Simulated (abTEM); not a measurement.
# High-resolution microscope picture of CaSe along [110]

CaSe in the cubic space group Fm3̄m, a = 5.969 Å. Simulated picture (abTEM, multislice) for a parallel beam of 200 keV electrons through 17 Å of crystal, with a spherical aberration of −8.0 µm and a 35 mrad aperture. Underfocus counts as positive. On the right, the intensity at the marked columns in five pictures at separate settings of the focus.

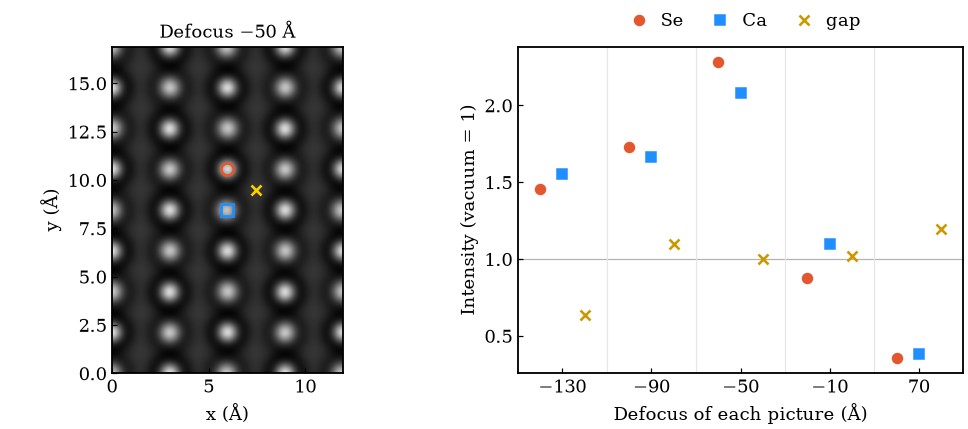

The Se column is dark at a defocus of 70 Å (0.35 of the vacuum level) and bright at −50 Å (2.28). Whether atoms look dark or bright is a matter of focus, which is why such pictures are read beside a simulation. In the picture shown, the darkest of these places is the gap between the columns (1.00) and the brightest the Se column (2.28).

The run (abTEM, HRTEM image, CaSe) took 4.4 s on 1 thread of Intel Xeon Platinum 8488C (Sapphire Rapids), shared host.
